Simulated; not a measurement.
**C12H8N2Ru: single-point calculation**

System: C12H8N2Ru (Ru(C5H4CN)2), multiplicity 3.
Method: UKS wB97M-V/STO-3G.

The geometry comes from this level: PBE-D4/def2-SVP.

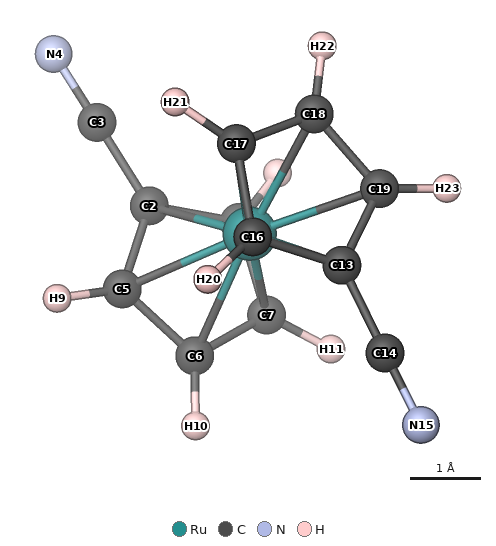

*The input geometry (ball-and-stick view, seen at a tilt; atoms are numbered from 1 in the order of the input). Sticks mark near contacts.*

Bond lengths as drawn: C–C 1.43 to 1.45 Å, C–H 1.10 Å, C–N 1.17 Å and C–Ru 2.17 to 2.19 Å.

## The input
```yaml
crystal:
  periodic: [false, false, false]
  atoms:
    - {symbol: Ru, position_ang: [-0.019932, 0.009019, -0.000064]}
    - {symbol: C, position_ang: [0.535971, 1.066314, 1.813354]}
    - {symbol: C, position_ang: [1.202573, 2.327548, 1.829197]}
    - {symbol: N, position_ang: [1.749650, 3.366615, 1.854135]}
    - {symbol: C, position_ang: [1.173311, -0.239488, 1.807171]}
    - {symbol: C, position_ang: [0.133518, -1.229237, 1.796920]}
    - {symbol: C, position_ang: [-1.140026, -0.553935, 1.790090]}
    - {symbol: C, position_ang: [-0.902879, 0.862727, 1.796474]}
    - {symbol: H, position_ang: [2.254473, -0.417381, 1.832952]}
    - {symbol: H, position_ang: [0.282562, -2.315932, 1.790900]}
    - {symbol: H, position_ang: [-2.123016, -1.040154, 1.784815]}
    - {symbol: H, position_ang: [-1.655811, 1.658942, 1.815817]}
    - {symbol: C, position_ang: [-0.433912, -1.112393, -1.812898]}
    - {symbol: C, position_ang: [-0.938656, -2.446679, -1.828175]}
    - {symbol: N, position_ang: [-1.355650, -3.544445, -1.852707]}
    - {symbol: C, position_ang: [0.966943, -0.726692, -1.799076]}
    - {symbol: C, position_ang: [1.021475, 0.707825, -1.792602]}
    - {symbol: C, position_ang: [-0.327365, 1.216353, -1.795636]}
    - {symbol: C, position_ang: [-1.232987, 0.101460, -1.804488]}
    - {symbol: H, position_ang: [1.815601, -1.419989, -1.817598]}
    - {symbol: H, position_ang: [1.935061, 1.314800, -1.782638]}
    - {symbol: H, position_ang: [-0.612873, 2.275216, -1.795180]}
    - {symbol: H, position_ang: [-2.328021, 0.139505, -1.830782]}
basis:
  gaussian: {orbitals: STO-3G}
magnetization: {spin_polarized: true, initial_magnetization: 2}
hamiltonian: {xc: {name: wB97M-V}}
accuracy: high
kpoints: {mp_grid: {grid: [2, 2, 2]}}
```

Machine: 4 threads of Arm Neoverse V1, 23 GiB of memory available, shared host.

Launched with:
```bash
dft run in.yaml --threads 4 --pin off --events-out ev --progress --plain --max-ram 6963MiB
```

## The program's output
```
Error: invalid value for `basis.gaussian`: such a run doesn't read kpoints; remove what it names
```

## What the run reported

- outcome: refused by the program

## Diagnosis

The input was spoiled on purpose: key. The program refused the input: “invalid value for `basis.gaussian`: such a run doesn't read kpoints; remove what it names”

Time and hardware: the run behind this (23 atoms in its input) lasted 0.05 s of wall time on 4 threads of Arm Neoverse V1. The machine was shared with other jobs. The program was a development build.
